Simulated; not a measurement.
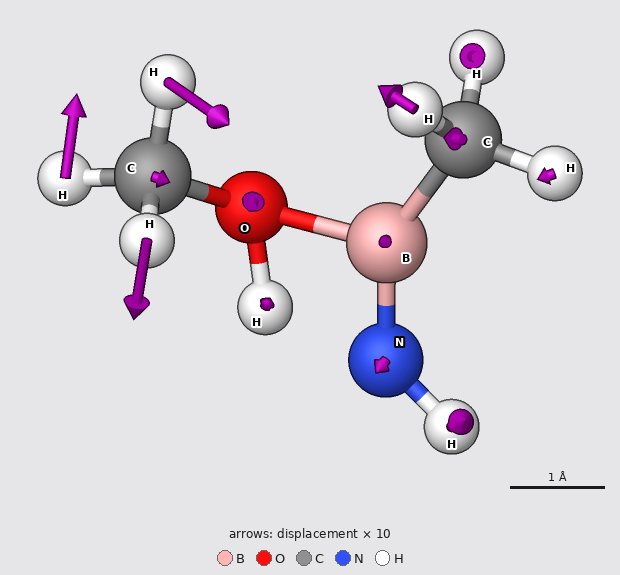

This is a constrained relaxation of C2H8BNO. The starting structure is drawn; purple arrows show the displacements, 10 times their true length. The two geometries are superimposed by the best rigid fit.

The picture is a ball-and-stick view, seen at a tilt.

The reaction that was planned forms O2–H5 and breaks B1–O2, N4–H5 (atoms numbered from 1 in input order).

Method: RKS PBE0-D4/def2-SVP. (held fixed: the distance between atoms 2 (O) and 5 (H), the distance between atoms 1 (B) and 2 (O), the distance between atoms 4 (N) and 5 (H), counting from 1; force threshold 0.04 eV/Å; at most 150 steps)

Which element moves most?

Hydrogen: up to 0.13 Å, against 0.03 Å for carbon.

What did the optimiser do to the structure, and how much energy did it gain?

After 5 geometry steps the energy has fallen by 2.89 kJ/mol. Largest force component left free by the constraints: 0.7 eV/Å at the start, 0.032 eV/Å at the end. The largest move after the best rigid fit is that of an H atom, 0.13 Å. By element the largest moves are H 0.13 Å, C 0.03 Å, O 0.03 Å, N 0.02 Å, B 0.01 Å. Near-neighbour distances that change, for instance: B–C 1.579 → 1.563 Å, B–N 1.334 → 1.345 Å, C–H 1.094 → 1.103 Å, H–N 1.006 → 1.010 Å. Bond angles that change, for instance: B–N–H 132.0° → 128.7°, B–O–C 121.6° → 119.5°.

Run time: the PBE0-D4/def2-SVP run behind this (13 atoms in its input) took 7 s on 8 threads of Arm Neoverse V1. Command: `dft run in.yaml --threads 8 --pin off --events-out ev --progress --plain --max-ram 19148MiB`. The host was shared, and the program was a development build.
